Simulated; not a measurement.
## MgO(001) slab, 2 layers: from the cell to its phonons

Wanted: vibrations and spectra of MgO(001) slab, 2 layers; the cell is already relaxed. After the zone centre comes a 4×4×1 q mesh on a 8×8×1 k mesh.

Calculated with an electronic-structure code; DFT PBEsol, scalar-relativistic, plane waves, PAW.

### 1. Starting point

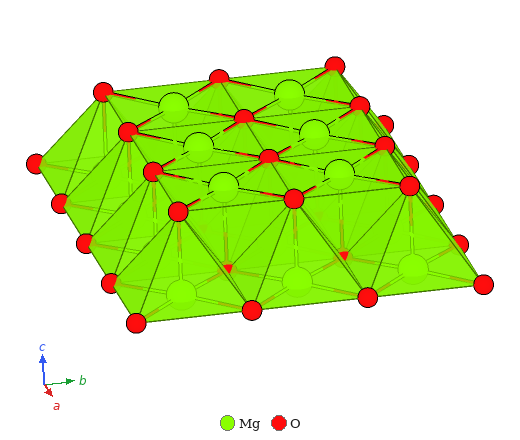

The starting structure, seen slightly off an axis (magnesium green, oxygen red). 3×2×1 cells are drawn. Some periodic images of atoms are drawn too.

The cell holds 4 atoms: 2 Mg and 2 O. Its edges and angles: a = 2.877 Å, b = 2.877 Å, c = 28.010 Å, α = 90.0°, β = 90.0°, γ = 90.0°. Vacuum lies along c.

### 2. Linear response at the zone centre

The cell comes from relaxations at this level that are not shown. The zone centre comes first: it holds the modes that light can see, as far as symmetry allows. The response to a homogeneous field gives the Born charges and the dielectric tensor.

File input.yaml:

```yaml
crystal:
  lattice:
    - [2.0341826175, 2.0341826175, 0.0]
    - [-2.0341826175, 2.0341826175, 0.0]
    - [0.0, 0.0, 28.01000518]
  atoms:
    - { symbol: Mg, position: [0.0, 0.0, 0.232073051] }
    - { symbol: Mg, position: [0.5, 0.5, 0.307198538] }
    - { symbol: O, position: [0.5, 0.5, 0.2302256323] }
    - { symbol: O, position: [0.0, 0.0, 0.3090459566] }
  periodic: [true, true, false]
kpoints:
  mp_grid: { grid: [8, 8, 1] }
hamiltonian:
  xc: pbesol
scf:
  occupations: { method: fixed }
output:
  eigenvalues: true
phonons:
  method: dfpt
  dielectric: true
```

Launch:

```
dft run input.yaml --threads 8 --pin off --max-ram 14336MiB --backend cpu --events-out ev --progress --plain --runs-dir out
```

Numbers of over 12 decimals in the logs are rounded to 6 here.

The log of the run:

```text
Warning: phonons.dielectric: true without phonons.rigid_motions: the static dielectric tensor ε⁰ will be withheld (ε∞, Z* and the rows of modes are given); for a crystal or a slab, whose only rigid motions are the translations, set phonons.rigid_motions: translations
Warning: crystal.symmetry: narrowed to the stabiliser of the run's FFT grids — unitary ops 16 → 8. A phonons.method: dfpt run fills in the rows of the dynamical matrix that it does not solve by its symmetry operations, which is exact only for operations that map its FFT grids onto themselves: filled in by any other, the frequencies could depend on the order in which like atoms are typed, or, by more than the grids' own error, on where the crystal sits among the grids' points. Excluded: 8 operations. The run can therefore solve more perturbations, solve them on more k-points, or both, and cost more. [rest of the remark cut]
Engine: dft, aarch64-unknown-linux-gnu
Pseudopotentials: kind: paw
Pseudopotential: Mg, paw, valence charge 10, recommended cutoff 420 eV (normal), Mg.paw
Pseudopotential: O, paw, valence charge 6, recommended cutoff 420 eV (normal), O.paw
Functional definition: PBEsol
  exchange = pbesol_x
  correlation = pbesol_c
Crystal: 4 atoms, lattice volume = 231.805 Å³
Basis set: ecut = 420 eV, 4521 PW (Γ), exchange–correlation on 40×40×384 points (8 copies of the dense FFT grid, shifted against one another)
Bands: 20, of which v1, the nominal top of the filled ones, is band 16 counted from 1 (15 counted from 0)
Symmetry: 16 space group operations
k-points: 21 of 64 (irreducible under 2 space group operations, time reversal used)
Non-local potential: Mg, projectors of the file, l = 0: 3, l = 1: 2, l = 2: 1
Non-local potential: O, projectors of the file, l = 0: 2, l = 1: 2, l = 2: 1
PAW form: soft (Blöchl's): semilocal exchange-correlation on the pseudo side does not see the compensation charge
PAW frozen core: Mg, regenerated for the run's functional, and the local potential with it (the file was generated under x = pbe(κ = 0.804, μ = 0.219515), c = pbe(β = 0.066725))
PAW frozen core: O, regenerated for the run's functional, and the local potential with it (the file was generated under x = pbe(κ = 0.804, μ = 0.219515), c = pbe(β = 0.066725))
PAW one-centre angular grid: Mg, 110 points (default); XC on 64 Gauss nodes
PAW one-centre angular grid: O, 110 points (default); XC on 64 Gauss nodes
Initial density: superposition of atomic densities (neutral atoms: chi_scale 0, normalization atom), corrected by the library's trained network
Initial wavefunctions: pseudopotential atomic-orbital guess
Functional: x = pbesol(κ = 0.804, μ = 0.123457), c = pbesol(β = 0.046)
SCF iter   1: F=—  HF=-4950.771058 eV  |F-HF|=—  |Δ(HF+E_count)|=         —  Δρ=5.87e-3  dr2=6.40e-2  ethr=1.77e-3  ⟨swp⟩=6.8  Hψ=2045  notcnv=0  defer=42
preconditioner: auto → none  [insulator: Δε(μ)=3.476 eV  Ē_g=12.283 eV  n_scr=16 (ndim 8)  ℏωp=9.8 eV  f_vac=0.791  ε∞_Penn≈1.6]
SCF iter   2: F=—  HF=-4950.759650 eV  |F-HF|=—  |Δ(HF+E_count)|=   1.14e-2  Δρ=3.12e-3  dr2=1.68e-2  ethr=2.00e-4  ⟨swp⟩=3.3  Hψ=953  notcnv=0  defer=42
SCF iter   3: F=—  HF=-4950.755089 eV  |F-HF|=—  |Δ(HF+E_count)|=   4.56e-3  Δρ=4.73e-4  dr2=2.26e-4  ethr=5.26e-5  ⟨swp⟩=2.2  Hψ=648  notcnv=0  defer=42
SCF iter   4: F=—  HF=-4950.755455 eV  |F-HF|=—  |Δ(HF+E_count)|=   3.66e-4  Δρ=1.38e-4  dr2=1.65e-5  ethr=7.05e-7  ⟨swp⟩=4.0  Hψ=1002  notcnv=0  defer=42
SCF iter   5: F=—  HF=-4950.755527 eV  |F-HF|=—  |Δ(HF+E_count)|=   7.25e-5  Δρ=3.67e-5  dr2=1.54e-6  ethr=5.17e-8  ⟨swp⟩=3.0  Hψ=768  notcnv=0  defer=42
SCF iter   6: F=—  HF=-4950.755549 eV  |F-HF|=—  |Δ(HF+E_count)|=   2.15e-5  Δρ=6.55e-6  dr2=7.32e-8  ethr=4.81e-9  ⟨swp⟩=3.1  Hψ=861  notcnv=0  defer=42
SCF iter   7: F=—  HF=-4950.755549 eV  |F-HF|=—  |Δ(HF+E_count)|=   2.45e-7  Δρ=1.11e-6  dr2=2.03e-9  ethr=2.29e-10  ⟨swp⟩=4.0  Hψ=941  notcnv=0  defer=42
SCF iter   8: F=-4950.755549 eV  HF=-4950.755549 eV  |F-HF|=2.48e-10  |Δ(HF+E_count)|=   1.10e-8  Δρ=1.09e-7  dr2=2.61e-11  ethr=1.00e-12  ⟨swp⟩=21.4  Hψ=4612  notcnv=0
SCF 1 converged in 8 iterations: F = -4950.755549 eV  dr2 = 2.61e-11
  greatest PAW one-centre occupation: 1.000 electrons in one spin orbital (limit 2), on the Mg atom at site 1 (counted from 0), in its partial waves of l = 0
DFPT response loops at Γ: preconditioner auto → none (the input reference at scf.mixing.eps_inf says where Resta's filter doesn't serve); β = 0.50; Broyden in place of MSR1
── the response to a field inside a basis, on 8×8×1 k-points: an SCF that follows is theirs, and a resumed run solves both again ──
Bands: 17, of which v1, the nominal top of the filled ones, is band 16 counted from 1 (15 counted from 0)
k-points: 10 of 64 (irreducible under 8 space group operations)
Initial density: handed on by an earlier stage of this run
Initial wavefunctions: pseudopotential atomic-orbital guess (no wavefunctions were taken with the density)
Eigensolver: Dense (10 Hₖ)
SCF iter   1: F=—  HF=-4950.754815 eV  |F-HF|=—  |Δ(HF+E_count)|=         —  Δρ=1.89e-4  dr2=1.84e-5  ethr=1.00e-1
preconditioner: auto → none  [insulator: Δε(μ)=3.959 eV  Ē_g=11.538 eV  n_scr=16 (ndim 8)  ℏωp=9.8 eV  f_vac=0.790  ε∞_Penn≈1.7]
SCF iter   2: F=—  HF=-4950.754815 eV  |F-HF|=—  |Δ(HF+E_count)|=   7.01e-7  Δρ=7.66e-5  dr2=6.69e-6  ethr=5.74e-8
SCF iter   3: F=—  HF=-4950.754815 eV  |F-HF|=—  |Δ(HF+E_count)|=   2.04e-7  Δρ=4.54e-5  dr2=1.40e-6  ethr=2.09e-8
SCF iter   4: F=-4950.754815 eV  HF=-4950.754815 eV  |F-HF|=5.24e-9  |Δ(HF+E_count)|=   7.59e-9  Δρ=3.68e-6  dr2=1.49e-8  ethr=4.39e-9
SCF 1 converged in 4 iterations: F = -4950.754815 eV  dr2 = 1.49e-8
DFPT response loops at Γ: mixed as the last ones told, above
SCF converged after 8 iterations
Free energy (F): -4950.755549 eV
Harris-Foulkes:  -4950.755549 eV  (|F-HF|=2.48e-10)
Internal energy: -4950.755549 eV  (E = F + TS)
E sigma→0 (E₀):  -4950.755549 eV
Fermi energy:    -5.275032 eV
--- Per-component energies (eV) ---
  E_band       = -1004.088437
  E_kinetic    = 508.206340
  E_local      = -67080.796215  (includes V_loc(G=0)·N_el)
  E_nonlocal   = 287.714433
  E_hartree    = 32834.697798
  E_xc         = -206.763585
  E_vxc        = -266.304210  (∫ρ·V_xc dr)
  E_paw        = -866.029998  (= ΣΔE_a)
  E_vpaw       = -122.309885  (= ΣTr[D̂ρ^β])
  E_aug_tail   = 0.004971  (compensation charges beyond the density's cutoff)
  E_ewald      = 29572.022406
  E_core_change = 0.188300  (= ΣΔE_core)
  E_smearing   = -0.000000  (= −TS)
  E_closure    = -0.000000  (closes the sum)
  Σ components = -4950.755549   (vs F -4950.755549, Δ=0.00e0)
--- Band table (eV; the first three rows and the last of 21) ---
  k-point 0: bands = [... 12 lower, -5.8558, -5.8558, -5.2750, -5.2750, -1.6668 (-1.6669°), -0.7955 (-0.7961°), 0.2385, 0.4432]
  k-point 1: bands = [... 12 lower, -5.9036, -5.8299, -5.8181, -5.2919, -1.2180 (-1.2181°), -0.5898 (-0.5902°), 0.5519, 0.7099]
  k-point 2: bands = [... 12 lower, -6.8468, -5.7573, -5.7421, -5.3427, -0.2281 (-0.2281°), -0.0092 (-0.0093°), 1.4417, 1.5039]
  k-point 20: bands = [... 12 lower, -7.3496, -7.3496, -5.8672, -5.8672, 4.0659, 4.0659, 4.7451, 4.7451]
  ° read free of the cell's end (the report's vacuum.weakly_bound_levels)
--- Phonons (Γ-DFPT): 8 representative perturbations + reference, on 21 of 64 k-points (Σ response iterations 34) ---
  ASR residual: 3.097e-4 → 0.000e0 eV/Å²; symmetrization residual: 4.858e-6 eV/Å²
  The last average, over the group as it would stand without the narrowing to the FFT grids, took up to 3.698e-5 eV/Å² of the zone centre's force constants
  ASR residual per site (eV/Å²): 1.34e-4 3.10e-4 1.08e-4 1.04e-4
  Γ frequencies (cm⁻¹): 0.00 0.00 0.00 215.46 215.46 288.38 471.53 489.23 489.23 505.28 505.28 550.69
  ε∞ (high-frequency dielectric tensor):
        1.412084    -0.000000     0.000000
       -0.000000     1.412084    -0.000000
        0.000000    -0.000000     1.140586
  α∞ (the layer's polarisability for a field applied outside it; Å, Gaussian; ε∞ is over the cell's 28.010 Å):
        0.918520    -0.000000     0.000000
       -0.000000     0.918520    -0.000000
        0.000000    -0.000000     0.313360
  ε⁰ (static dielectric tensor): not given — the deck does not say what the cell's rigid motions are, and on a molecule in a box or a wire the rigid rotations would enter the sum over the modes at Γ. For a crystal or a slab, whose only rigid motions are the translations, set phonons.rigid_motions: translations.
  Born effective charges Z* (e; rows j = field, columns β = displacement):
    site 0:
         1.99524   -0.00000   -0.00000
        -0.00000    1.99524    0.00000
        -0.00000    0.00000    0.51128
    site 1:
         1.99524   -0.00000    0.00000
        -0.00000    1.99524   -0.00000
         0.00000    0.00000    0.51128
    site 2:
        -1.99524    0.00000   -0.00000
         0.00000   -1.99524    0.00000
        -0.00000    0.00000   -0.51128
    site 3:
        -1.99524    0.00000    0.00000
         0.00000   -1.99524   -0.00000
         0.00000   -0.00000   -0.51128
  Z* charge neutrality: 3.675e-3 e pre-enforcement
  solved inside a basis spanned on kpoints, on 8×8×1 k-points, its susceptibility summed on 12×12×1: ε∞ is read to err by 2.1e-3, Z* by 1.6e-2 e (field_mesh: kpoints solves on kpoints); Z* is corrected for what the basis lacks
  optical modes at Γ without the LO–TO term, one row a degenerate level:
      ω (cm⁻¹)  modes    IR ((D/Å)²/amu)
        215.46      2             0.0000
        288.38      1             0.0000
        471.53      1             0.0000
        489.23      2            38.0777
        505.28      2             0.0000
        550.69      1             1.2502
```

The job ended after 17 s (8 threads of Arm Neoverse V2, shared host; peak memory 0.88 GiB).

The column dr2 measures how far the density is from self-consistency, as an energy; F and HF (Harris–Foulkes) agree once it is small.

Numbers from this step:

```yaml
gap_on_the_k_mesh: 3.608 eV
sum_rule_residual_before_enforcement: 3.10e-4 eV/Å²
miss_of_the_charge_sum_rule: 0.003675 e
estimated_error_of_the_dielectric_tensor: 0.002119
estimated_error_of_the_born_charges: 0.01600 e
point_group: 4/mmm
area_per_atom: 2.069 Å²
highest_optical_mode_at_the_zone_centre_no_lo_to_term: 550.7 cm⁻¹
lowest_optical_zone_centre_mode: 215.5 cm⁻¹
largest_born_charge_third_of_the_trace: 1.501 e
```

Without the LO-TO term. Patterns of degenerate modes are one choice out of their space. Modes at Γ, with each element's share of the kinetic energy:

```
mode  frequency (cm⁻¹)  symmetry  Mg %  O %
   1               0.0  acoustic    60   40
   2               0.0  acoustic    60   40
   3               0.0  acoustic    60   40
   4             215.5        Eg    66   34
   5             215.5        Eg    66   34
   6             288.4       A1g    72   28
   7             471.5       A1g    28   72
   8             489.2        Eu    40   60
   9             489.2        Eu    40   60
  10             505.3        Eg    34   66
  11             505.3        Eg    34   66
  12             550.7       A2u    40   60
```

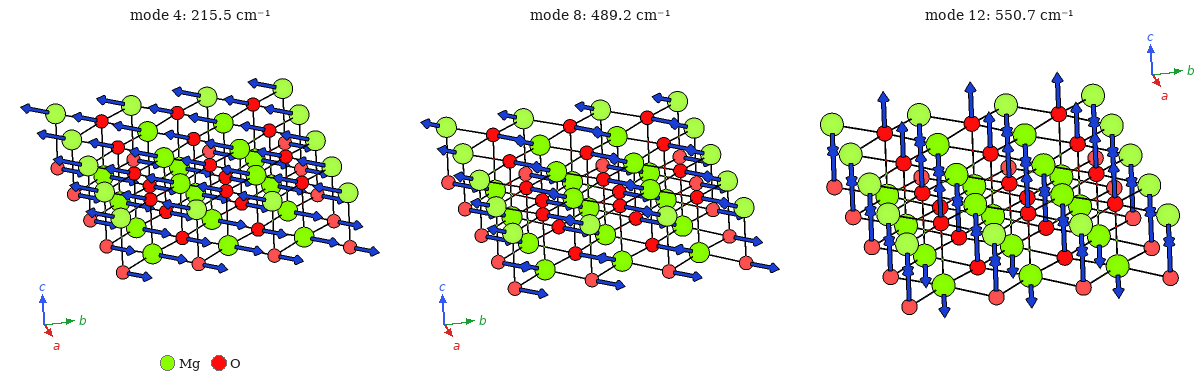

Displacement patterns of modes 4, 8 and 12 at Γ; arrows are exaggerated. 3×2×1 cells are drawn. Some periodic images of atoms are drawn too.

High-frequency dielectric tensor, averaged over the cell of height 28.0 Å or as lengthened by the program, vacuum included. Tensor:

|  | x | y | z |
| --- | --- | --- | --- |
| x | 1.412 | 0 | 0 |
| y | 0 | 1.412 | 0 |
| z | 0 | 0 | 1.141 |

Born charge (rows field, columns displacement) (e), principal values of the symmetric part by kind of site:

```
atom  atoms with these values    low  middle   high   mean
 Mg1                        2   0.51    2.00   2.00   1.50
  O3                        2  -2.00   -2.00  -0.51  -1.50
```

In full for O3:

```
-2.00  0.00  0.00
 0.00 -2.00  0.00
 0.00  0.00 -0.51
```

Transverse modes. Lines of the infrared spectrum (strongest = 100):

```csv
position (cm⁻¹),label,relative intensity
216,Eg,0.0
288,A1g,0.0
472,A1g,0.0
489,Eu,100
505,Eg,0.0
551,A2u,3.3
```

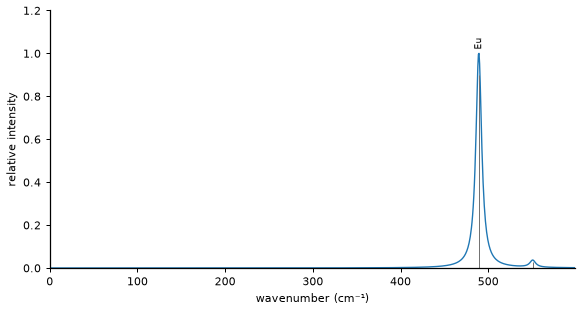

The infrared spectrum, broadened with Lorentzians of width 8 cm⁻¹; bars mark the lines.

Before it was imposed, the acoustic sum rule was missed by 3.1e-4 eV/Å² and the charge sum rule by 0.0037 e. Small misses are needed for a sound result but don't prove that mesh and cutoff are converged. The lowest optical mode is real, 215 cm⁻¹.

(Part 1 of 2 ends here.)

[Logs are printed without paths, hosts, clocks, repeated set-up lines and the standing remarks that a program may print on its own settings, such as how far it seeks lower states.]

[Hosts, paths, dates, database ids (printed as entryN), source tags and the programs' standing remarks are cut or masked in the printed files.]
